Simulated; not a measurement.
Run report: AlTaNH5ClOF3, molecular dynamics (part 1 of 5)

System: AlTaNH5ClOF3.
Method: RHF/def2-SVP.

It belongs to a series of runs on one base structure; here: dynamics from the highest image of the converged band. Figures and captions count atoms from 1; the log counts them from 0 in places.

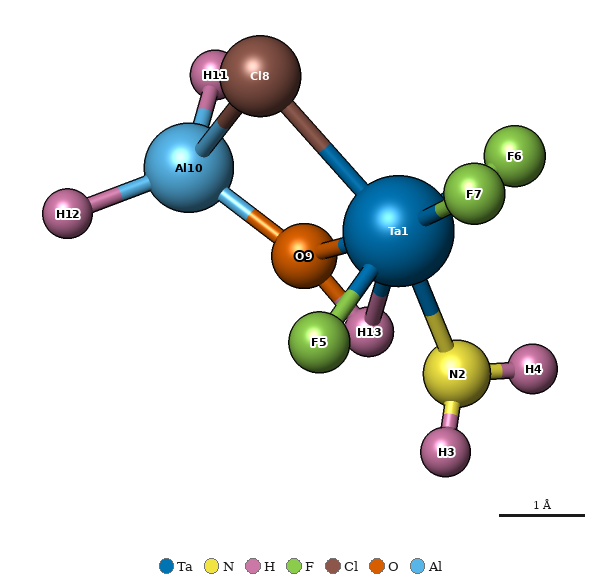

The structure as given in the input (ball-and-stick view, seen at a tilt; atoms are numbered from 1 in the order of the input). Sticks mark near contacts.

The input
```yaml
crystal:
  periodic: [false, false, false]
  atoms:
    - { symbol: Ta, position_ang: [0.191459, -0.284845, -0.04664] }
    - { symbol: "N", position_ang: [2.283016, 0.060379, -0.232741] }
    - { symbol: H, position_ang: [2.799371, 0.366788, 0.57585] }
    - { symbol: H, position_ang: [2.627604, 0.519135, -1.0604] }
    - { symbol: F, position_ang: [0.579213, -0.222052, 1.791441] }
    - { symbol: F, position_ang: [0.196634, 0.12201, -1.881791] }
    - { symbol: F, position_ang: [-0.93026, 1.194805, 0.209245] }
    - { symbol: Cl, position_ang: [-1.601649, -1.956226, -0.020909] }
    - { symbol: O, position_ang: [1.214509, -2.025757, -0.315147] }
    - { symbol: Al, position_ang: [0.429824, -3.614727, -0.391315] }
    - { symbol: H, position_ang: [0.190932, -4.194342, -1.829572] }
    - { symbol: H, position_ang: [0.468992, -4.466622, 0.925491] }
    - { symbol: H, position_ang: [2.114655, -1.264745, -0.338615] }
basis:
  gaussian: { orbitals: def2-SVP }
hamiltonian:
  xc: hf
md:
  timestep: 0.5
  n_steps: 200
  ensemble: nve
  temperature: 300.0
  initial_velocities: maxwell_boltzmann
  seed: 10779
```

Machine: 4 threads of Arm Neoverse V1, 24 GiB of memory available, shared host.

Command:
```bash
dft run input.yaml --threads 4 --pin off --max-ram 5120MiB --backend cpu --events-out ev --progress --plain --runs-dir out
```

Output
```
Engine: dft, aarch64-unknown-linux-gnu
Functional definition: HF
  exchange = exact_x
  correlation = 0
1674 factors; integrals over basis functions are off by at most 3.6e-4 eV
mean field evaluation 1: about -32321.4222 eV, gradient 6.8e1 eV
mean field evaluation 2: about -32321.6283 eV, gradient 6.8e1 eV
mean field evaluation 4: about -32330.3458 eV, gradient 3.9e0 eV
mean field evaluation 8: about -32330.4322 eV, gradient 3.2e-1 eV
mean field -32330.43278204 eV, -1188.1214903857 hartree, gradient 2.1e-5 eV, S^2 0.000000; 0 other end points of the search recorded, 0 dependent functions left out
the calculation of the forces begins
reference -32330.43278204 eV, -1188.1214903857 hartree; 45, 45 occupied and 118, 118 virtual orbitals, 1674 factors
md step     0: t =     0.00 fs  T =   300.0 K  F+E_penalty+E_count = -32330.43278204 eV  E_kin = 0.426558 eV  conserved = -32330.00622405 eV  (37 SCF iters)
these checks for a lower state are left out or cut short: starts, cluster_reference, orbital_swaps, neighbouring_geometries, increment
1674 factors; integrals over basis functions are off by at most 3.6e-4 eV
mean field evaluation 16: about -32330.0527 eV, gradient 4.3e0 eV
mean field -32330.43115902 eV, -1188.1214307407 hartree, gradient 1.6e-5 eV, S^2 0.000000; 0 other end points of the search recorded, 0 dependent functions left out
the calculation of the forces begins
reference -32330.43115902 eV, -1188.1214307407 hartree; 45, 45 occupied and 118, 118 virtual orbitals, 1674 factors
md step     1: t =     0.50 fs  T =   298.9 K  F+E_penalty+E_count = -32330.43115902 eV  E_kin = 0.424947 eV  conserved = -32330.00621244 eV  (40 SCF iters)
[... from here on the SCF iterations and repeated set-up lines of each step are left out, up to the last step ...]
md step     2: t =     1.00 fs  T =   295.5 K  F+E_penalty+E_count = -32330.42640453 eV  E_kin = 0.420225 eV  conserved = -32330.00617944 eV  (40 SCF iters)
md step     3: t =     1.50 fs  T =   290.4 K  F+E_penalty+E_count = -32330.41904062 eV  E_kin = 0.412904 eV  conserved = -32330.00613636 eV  (40 SCF iters)
md step     4: t =     2.00 fs  T =   283.9 K  F+E_penalty+E_count = -32330.40975287 eV  E_kin = 0.403657 eV  conserved = -32330.00609614 eV  (40 SCF iters)
md step     5: t =     2.50 fs  T =   276.5 K  F+E_penalty+E_count = -32330.39918386 eV  E_kin = 0.393116 eV  conserved = -32330.00606832 eV  (40 SCF iters)
md step     6: t =     3.00 fs  T =   268.5 K  F+E_penalty+E_count = -32330.38778924 eV  E_kin = 0.381736 eV  conserved = -32330.00605351 eV  (40 SCF iters)
md step     7: t =     3.50 fs  T =   260.1 K  F+E_penalty+E_count = -32330.37582455 eV  E_kin = 0.369780 eV  conserved = -32330.00604483 eV  (40 SCF iters)
md step     8: t =     4.00 fs  T =   251.4 K  F+E_penalty+E_count = -32330.36344711 eV  E_kin = 0.357414 eV  conserved = -32330.00603335 eV  (40 SCF iters)
md step     9: t =     4.50 fs  T =   242.5 K  F+E_penalty+E_count = -32330.35085518 eV  E_kin = 0.344842 eV  conserved = -32330.00601304 eV  (40 SCF iters)
md step    10: t =     5.00 fs  T =   233.8 K  F+E_penalty+E_count = -32330.33838009 eV  E_kin = 0.332396 eV  conserved = -32330.00598390 eV  (40 SCF iters)
md step    11: t =     5.50 fs  T =   225.4 K  F+E_penalty+E_count = -32330.32648591 eV  E_kin = 0.320534 eV  conserved = -32330.00595148 eV  (40 SCF iters)
md step    12: t =     6.00 fs  T =   217.9 K  F+E_penalty+E_count = -32330.31568888 eV  E_kin = 0.309767 eV  conserved = -32330.00592228 eV  (41 SCF iters)
md step    13: t =     6.50 fs  T =   211.4 K  F+E_penalty+E_count = -32330.30645468 eV  E_kin = 0.300554 eV  conserved = -32330.00590023 eV  (41 SCF iters)
md step    14: t =     7.00 fs  T =   206.2 K  F+E_penalty+E_count = -32330.29913650 eV  E_kin = 0.293252 eV  conserved = -32330.00588469 eV  (41 SCF iters)
md step    15: t =     7.50 fs  T =   202.6 K  F+E_penalty+E_count = -32330.29399672 eV  E_kin = 0.288128 eV  conserved = -32330.00586854 eV  (41 SCF iters)
md step    16: t =     8.00 fs  T =   200.8 K  F+E_penalty+E_count = -32330.29132507 eV  E_kin = 0.285485 eV  conserved = -32330.00583990 eV  (41 SCF iters)
md step    17: t =     8.50 fs  T =   201.0 K  F+E_penalty+E_count = -32330.29162102 eV  E_kin = 0.285832 eV  conserved = -32330.00578949 eV  (40 SCF iters)
md step    18: t =     9.00 fs  T =   204.0 K  F+E_penalty+E_count = -32330.29575620 eV  E_kin = 0.290040 eV  conserved = -32330.00571592 eV  (62 SCF iters)
md step    19: t =     9.50 fs  T =   210.6 K  F+E_penalty+E_count = -32330.30501323 eV  E_kin = 0.299378 eV  conserved = -32330.00563519 eV  (40 SCF iters)
md step    20: t =    10.00 fs  T =   221.7 K  F+E_penalty+E_count = -32330.32087161 eV  E_kin = 0.315285 eV  conserved = -32330.00558626 eV  (40 SCF iters)
md step    21: t =    10.50 fs  T =   238.3 K  F+E_penalty+E_count = -32330.34444483 eV  E_kin = 0.338807 eV  conserved = -32330.00563818 eV  (40 SCF iters)
md step    22: t =    11.00 fs  T =   260.0 K  F+E_penalty+E_count = -32330.37552461 eV  E_kin = 0.369646 eV  conserved = -32330.00587843 eV  (40 SCF iters)
md step    23: t =    11.50 fs  T =   284.9 K  F+E_penalty+E_count = -32330.41139663 eV  E_kin = 0.405019 eV  conserved = -32330.00637801 eV  (40 SCF iters)
md step    24: t =    12.00 fs  T =   308.7 K  F+E_penalty+E_count = -32330.44598978 eV  E_kin = 0.438884 eV  conserved = -32330.00710591 eV  (40 SCF iters)
md step    25: t =    12.50 fs  T =   325.5 K  F+E_penalty+E_count = -32330.47061991 eV  E_kin = 0.462821 eV  conserved = -32330.00779932 eV  (39 SCF iters)
md step    26: t =    13.00 fs  T =   330.6 K  F+E_penalty+E_count = -32330.47804078 eV  E_kin = 0.470117 eV  conserved = -32330.00792398 eV  (39 SCF iters)
md step    27: t =    13.50 fs  T =   325.6 K  F+E_penalty+E_count = -32330.46994475 eV  E_kin = 0.462944 eV  conserved = -32330.00700028 eV  (41 SCF iters)
md step    28: t =    14.00 fs  T =   321.7 K  F+E_penalty+E_count = -32330.46278896 eV  E_kin = 0.457446 eV  conserved = -32330.00534332 eV  (41 SCF iters)
md step    29: t =    14.50 fs  T =   335.9 K  F+E_penalty+E_count = -32330.48192714 eV  E_kin = 0.477589 eV  conserved = -32330.00433787 eV  (41 SCF iters)
md step    30: t =    15.00 fs  T =   377.4 K  F+E_penalty+E_count = -32330.54172359 eV  E_kin = 0.536547 eV  conserved = -32330.00517655 eV  (40 SCF iters)
md step    31: t =    15.50 fs  T =   437.6 K  F+E_penalty+E_count = -32330.62947760 eV  E_kin = 0.622145 eV  conserved = -32330.00733250 eV  (41 SCF iters)
md step    32: t =    16.00 fs  T =   495.1 K  F+E_penalty+E_count = -32330.71305217 eV  E_kin = 0.703901 eV  conserved = -32330.00915086 eV  (41 SCF iters)
md step    33: t =    16.50 fs  T =   530.8 K  F+E_penalty+E_count = -32330.76434698 eV  E_kin = 0.754728 eV  conserved = -32330.00961887 eV  (41 SCF iters)
md step    34: t =    17.00 fs  T =   538.6 K  F+E_penalty+E_count = -32330.77472843 eV  E_kin = 0.765840 eV  conserved = -32330.00888812 eV  (41 SCF iters)
md step    35: t =    17.50 fs  T =   524.9 K  F+E_penalty+E_count = -32330.75396794 eV  E_kin = 0.746354 eV  conserved = -32330.00761391 eV  (40 SCF iters)
md step    36: t =    18.00 fs  T =   502.6 K  F+E_penalty+E_count = -32330.72098550 eV  E_kin = 0.714636 eV  conserved = -32330.00634970 eV  (40 SCF iters)
md step    37: t =    18.50 fs  T =   485.2 K  F+E_penalty+E_count = -32330.69529868 eV  E_kin = 0.689906 eV  conserved = -32330.00539272 eV  (41 SCF iters)
md step    38: t =    19.00 fs  T =   483.3 K  F+E_penalty+E_count = -32330.69202826 eV  E_kin = 0.687163 eV  conserved = -32330.00486514 eV  (41 SCF iters)
md step    39: t =    19.50 fs  T =   502.7 K  F+E_penalty+E_count = -32330.71962277 eV  E_kin = 0.714803 eV  conserved = -32330.00481981 eV  (40 SCF iters)
md step    40: t =    20.00 fs  T =   544.0 K  F+E_penalty+E_count = -32330.77882715 eV  E_kin = 0.773528 eV  conserved = -32330.00529942 eV  (40 SCF iters)
md step    41: t =    20.50 fs  T =   601.8 K  F+E_penalty+E_count = -32330.86203194 eV  E_kin = 0.855695 eV  conserved = -32330.00633709 eV  (41 SCF iters)
md step    42: t =    21.00 fs  T =   664.8 K  F+E_penalty+E_count = -32330.95306608 eV  E_kin = 0.945192 eV  conserved = -32330.00787426 eV  (40 SCF iters)
md step    43: t =    21.50 fs  T =   716.8 K  F+E_penalty+E_count = -32331.02871742 eV  E_kin = 1.019133 eV  conserved = -32330.00958428 eV  (41 SCF iters)
md step    44: t =    22.00 fs  T =   741.2 K  F+E_penalty+E_count = -32331.06459574 eV  E_kin = 1.053929 eV  conserved = -32330.01066718 eV  (41 SCF iters)
md step    45: t =    22.50 fs  T =   729.9 K  F+E_penalty+E_count = -32331.04778868 eV  E_kin = 1.037794 eV  conserved = -32330.00999511 eV  (41 SCF iters)
md step    46: t =    23.00 fs  T =   693.2 K  F+E_penalty+E_count = -32330.99283396 eV  E_kin = 0.985649 eV  conserved = -32330.00718461 eV  (41 SCF iters)
md step    47: t =    23.50 fs  T =   661.6 K  F+E_penalty+E_count = -32330.94470967 eV  E_kin = 0.940676 eV  conserved = -32330.00403403 eV  (41 SCF iters)
md step    48: t =    24.00 fs  T =   666.1 K  F+E_penalty+E_count = -32330.95068972 eV  E_kin = 0.947124 eV  conserved = -32330.00356538 eV  (41 SCF iters)
md step    49: t =    24.50 fs  T =   711.2 K  F+E_penalty+E_count = -32331.01760476 eV  E_kin = 1.011289 eV  conserved = -32330.00631559 eV  (66 SCF iters)
md step    50: t =    25.00 fs  T =   770.1 K  F+E_penalty+E_count = -32331.10447579 eV  E_kin = 1.094911 eV  conserved = -32330.00956488 eV  (41 SCF iters)
md step    51: t =    25.50 fs  T =   808.6 K  F+E_penalty+E_count = -32331.16053560 eV  E_kin = 1.149649 eV  conserved = -32330.01088636 eV  (40 SCF iters)
md step    52: t =    26.00 fs  T =   809.9 K  F+E_penalty+E_count = -32331.16167920 eV  E_kin = 1.151527 eV  conserved = -32330.01015201 eV  (41 SCF iters)
md step    53: t =    26.50 fs  T =   778.4 K  F+E_penalty+E_count = -32331.11522681 eV  E_kin = 1.106780 eV  conserved = -32330.00844665 eV  (40 SCF iters)
md step    54: t =    27.00 fs  T =   730.4 K  F+E_penalty+E_count = -32331.04519658 eV  E_kin = 1.038465 eV  conserved = -32330.00673200 eV  (40 SCF iters)
md step    55: t =    27.50 fs  T =   683.6 K  F+E_penalty+E_count = -32330.97746773 eV  E_kin = 0.971988 eV  conserved = -32330.00547996 eV  (41 SCF iters)
md step    56: t =    28.00 fs  T =   651.8 K  F+E_penalty+E_count = -32330.93165382 eV  E_kin = 0.926828 eV  conserved = -32330.00482544 eV  (41 SCF iters)
md step    57: t =    28.50 fs  T =   642.5 K  F+E_penalty+E_count = -32330.91824653 eV  E_kin = 0.913475 eV  conserved = -32330.00477152 eV  (40 SCF iters)
md step    58: t =    29.00 fs  T =   656.1 K  F+E_penalty+E_count = -32330.93816237 eV  E_kin = 0.932860 eV  conserved = -32330.00530237 eV  (41 SCF iters)
md step    59: t =    29.50 fs  T =   686.8 K  F+E_penalty+E_count = -32330.98294718 eV  E_kin = 0.976544 eV  conserved = -32330.00640354 eV  (41 SCF iters)
md step    60: t =    30.00 fs  T =   722.6 K  F+E_penalty+E_count = -32331.03535762 eV  E_kin = 1.027385 eV  conserved = -32330.00797312 eV  (41 SCF iters)
md step    61: t =    30.50 fs  T =   746.9 K  F+E_penalty+E_count = -32331.07166603 eV  E_kin = 1.062043 eV  conserved = -32330.00962310 eV  (41 SCF iters)
md step    62: t =    31.00 fs  T =   744.1 K  F+E_penalty+E_count = -32331.06852873 eV  E_kin = 1.058045 eV  conserved = -32330.01048326 eV  (41 SCF iters)
md step    63: t =    31.50 fs  T =   708.3 K  F+E_penalty+E_count = -32331.01656993 eV  E_kin = 1.007111 eV  conserved = -32330.00945856 eV  (41 SCF iters)
md step    64: t =    32.00 fs  T =   653.4 K  F+E_penalty+E_count = -32330.93549969 eV  E_kin = 0.929041 eV  conserved = -32330.00645890 eV  (41 SCF iters)
md step    65: t =    32.50 fs  T =   611.2 K  F+E_penalty+E_count = -32330.87262003 eV  E_kin = 0.868976 eV  conserved = -32330.00364440 eV  (41 SCF iters)
md step    66: t =    33.00 fs  T =   609.1 K  F+E_penalty+E_count = -32330.86994174 eV  E_kin = 0.866123 eV  conserved = -32330.00381896 eV  (41 SCF iters)
md step    67: t =    33.50 fs  T =   645.7 K  F+E_penalty+E_count = -32330.92487673 eV  E_kin = 0.918081 eV  conserved = -32330.00679539 eV  (41 SCF iters)
md step    68: t =    34.00 fs  T =   691.5 K  F+E_penalty+E_count = -32330.99284411 eV  E_kin = 0.983203 eV  conserved = -32330.00964153 eV  (41 SCF iters)
md step    69: t =    34.50 fs  T =   716.1 K  F+E_penalty+E_count = -32331.02856637 eV  E_kin = 1.018177 eV  conserved = -32330.01038950 eV  (41 SCF iters)
md step    70: t =    35.00 fs  T =   708.3 K  F+E_penalty+E_count = -32331.01643029 eV  E_kin = 1.007102 eV  conserved = -32330.00932807 eV  (41 SCF iters)
md step    71: t =    35.50 fs  T =   676.1 K  F+E_penalty+E_count = -32330.96898556 eV  E_kin = 0.961363 eV  conserved = -32330.00762235 eV  (40 SCF iters)
md step    72: t =    36.00 fs  T =   636.1 K  F+E_penalty+E_count = -32330.91058351 eV  E_kin = 0.904459 eV  conserved = -32330.00612406 eV  (41 SCF iters)
md step    73: t =    36.50 fs  T =   604.0 K  F+E_penalty+E_count = -32330.86396406 eV  E_kin = 0.858800 eV  conserved = -32330.00516364 eV  (41 SCF iters)
md step    74: t =    37.00 fs  T =   590.4 K  F+E_penalty+E_count = -32330.84430184 eV  E_kin = 0.839497 eV  conserved = -32330.00480523 eV  (41 SCF iters)
md step    75: t =    37.50 fs  T =   599.9 K  F+E_penalty+E_count = -32330.85791484 eV  E_kin = 0.852989 eV  conserved = -32330.00492575 eV  (41 SCF iters)
md step    76: t =    38.00 fs  T =   631.2 K  F+E_penalty+E_count = -32330.90295235 eV  E_kin = 0.897415 eV  conserved = -32330.00553727 eV  (41 SCF iters)
md step    77: t =    38.50 fs  T =   677.3 K  F+E_penalty+E_count = -32330.96967706 eV  E_kin = 0.963044 eV  conserved = -32330.00663311 eV  (41 SCF iters)
md step    78: t =    39.00 fs  T =   726.4 K  F+E_penalty+E_count = -32331.04101190 eV  E_kin = 1.032907 eV  conserved = -32330.00810497 eV  (41 SCF iters)
md step    79: t =    39.50 fs  T =   763.4 K  F+E_penalty+E_count = -32331.09492750 eV  E_kin = 1.085388 eV  conserved = -32330.00953917 eV  (41 SCF iters)
md step    80: t =    40.00 fs  T =   774.6 K  F+E_penalty+E_count = -32331.11152693 eV  E_kin = 1.101434 eV  conserved = -32330.01009269 eV  (41 SCF iters)
md step    81: t =    40.50 fs  T =   757.5 K  F+E_penalty+E_count = -32331.08589875 eV  E_kin = 1.077023 eV  conserved = -32330.00887593 eV  (41 SCF iters)
md step    82: t =    41.00 fs  T =   727.1 K  F+E_penalty+E_count = -32331.03997423 eV  E_kin = 1.033842 eV  conserved = -32330.00613185 eV  (66 SCF iters)
md step    83: t =    41.50 fs  T =   712.1 K  F+E_penalty+E_count = -32331.01653863 eV  E_kin = 1.012531 eV  conserved = -32330.00400742 eV  (41 SCF iters)
md step    84: t =    42.00 fs  T =   733.2 K  F+E_penalty+E_count = -32331.04718370 eV  E_kin = 1.042501 eV  conserved = -32330.00468263 eV  (41 SCF iters)
md step    85: t =    42.50 fs  T =   783.7 K  F+E_penalty+E_count = -32331.12183465 eV  E_kin = 1.114310 eV  conserved = -32330.00752435 eV  (41 SCF iters)
md step    86: t =    43.00 fs  T =   835.3 K  F+E_penalty+E_count = -32331.19757396 eV  E_kin = 1.187644 eV  conserved = -32330.00993016 eV  (41 SCF iters)
md step    87: t =    43.50 fs  T =   861.8 K  F+E_penalty+E_count = -32331.23569963 eV  E_kin = 1.225288 eV  conserved = -32330.01041139 eV  (41 SCF iters)
md step    88: t =    44.00 fs  T =   855.1 K  F+E_penalty+E_count = -32331.22514328 eV  E_kin = 1.215789 eV  conserved = -32330.00935384 eV  (41 SCF iters)
md step    89: t =    44.50 fs  T =   823.7 K  F+E_penalty+E_count = -32331.17899321 eV  E_kin = 1.171204 eV  conserved = -32330.00778956 eV  (41 SCF iters)
md step    90: t =    45.00 fs  T =   783.0 K  F+E_penalty+E_count = -32331.11978377 eV  E_kin = 1.113340 eV  conserved = -32330.00644423 eV  (41 SCF iters)
md step    91: t =    45.50 fs  T =   747.2 K  F+E_penalty+E_count = -32331.06800684 eV  E_kin = 1.062423 eV  conserved = -32330.00558354 eV  (41 SCF iters)
md step    92: t =    46.00 fs  T =   725.8 K  F+E_penalty+E_count = -32331.03723549 eV  E_kin = 1.032024 eV  conserved = -32330.00521123 eV  (41 SCF iters)
md step    93: t =    46.50 fs  T =   723.1 K  F+E_penalty+E_count = -32331.03344623 eV  E_kin = 1.028170 eV  conserved = -32330.00527668 eV  (40 SCF iters)
md step    94: t =    47.00 fs  T =   738.3 K  F+E_penalty+E_count = -32331.05553727 eV  E_kin = 1.049764 eV  conserved = -32330.00577323 eV  (41 SCF iters)
md step    95: t =    47.50 fs  T =   765.8 K  F+E_penalty+E_count = -32331.09550921 eV  E_kin = 1.088790 eV  conserved = -32330.00671877 eV  (41 SCF iters)
md step    96: t =    48.00 fs  T =   795.1 K  F+E_penalty+E_count = -32331.13859491 eV  E_kin = 1.130569 eV  conserved = -32330.00802599 eV  (41 SCF iters)
md step    97: t =    48.50 fs  T =   813.0 K  F+E_penalty+E_count = -32331.16527360 eV  E_kin = 1.155972 eV  conserved = -32330.00930187 eV  (41 SCF iters)
md step    98: t =    49.00 fs  T =   807.5 K  F+E_penalty+E_count = -32331.15793961 eV  E_kin = 1.148192 eV  conserved = -32330.00974790 eV  (41 SCF iters)
md step    99: t =    49.50 fs  T =   776.7 K  F+E_penalty+E_count = -32331.11298008 eV  E_kin = 1.104419 eV  conserved = -32330.00856157 eV  (41 SCF iters)
md step   100: t =    50.00 fs  T =   735.2 K  F+E_penalty+E_count = -32331.05132074 eV  E_kin = 1.045307 eV  conserved = -32330.00601376 eV  (41 SCF iters)
md step   101: t =    50.50 fs  T =   708.7 K  F+E_penalty+E_count = -32331.01193544 eV  E_kin = 1.007742 eV  conserved = -32330.00419356 eV  (41 SCF iters)
md step   102: t =    51.00 fs  T =   715.1 K  F+E_penalty+E_count = -32331.02176412 eV  E_kin = 1.016819 eV  conserved = -32330.00494508 eV  (41 SCF iters)
md step   103: t =    51.50 fs  T =   747.0 K  F+E_penalty+E_count = -32331.06968457 eV  E_kin = 1.062162 eV  conserved = -32330.00752214 eV  (41 SCF iters)
md step   104: t =    52.00 fs  T =   778.8 K  F+E_penalty+E_count = -32331.11687256 eV  E_kin = 1.107335 eV  conserved = -32330.00953730 eV  (41 SCF iters)
md step   105: t =    52.50 fs  T =   788.4 K  F+E_penalty+E_count = -32331.13079779 eV  E_kin = 1.121029 eV  conserved = -32330.00976845 eV  (41 SCF iters)
md step   106: t =    53.00 fs  T =   770.8 K  F+E_penalty+E_count = -32331.10460839 eV  E_kin = 1.095899 eV  conserved = -32330.00870959 eV  (41 SCF iters)
md step   107: t =    53.50 fs  T =   734.6 K  F+E_penalty+E_count = -32331.05181813 eV  E_kin = 1.044469 eV  conserved = -32330.00734883 eV  (41 SCF iters)
md step   108: t =    54.00 fs  T =   693.4 K  F+E_penalty+E_count = -32330.99214646 eV  E_kin = 0.985865 eV  conserved = -32330.00628178 eV  (41 SCF iters)
md step   109: t =    54.50 fs  T =   658.5 K  F+E_penalty+E_count = -32330.94197390 eV  E_kin = 0.936336 eV  conserved = -32330.00563801 eV  (41 SCF iters)
```
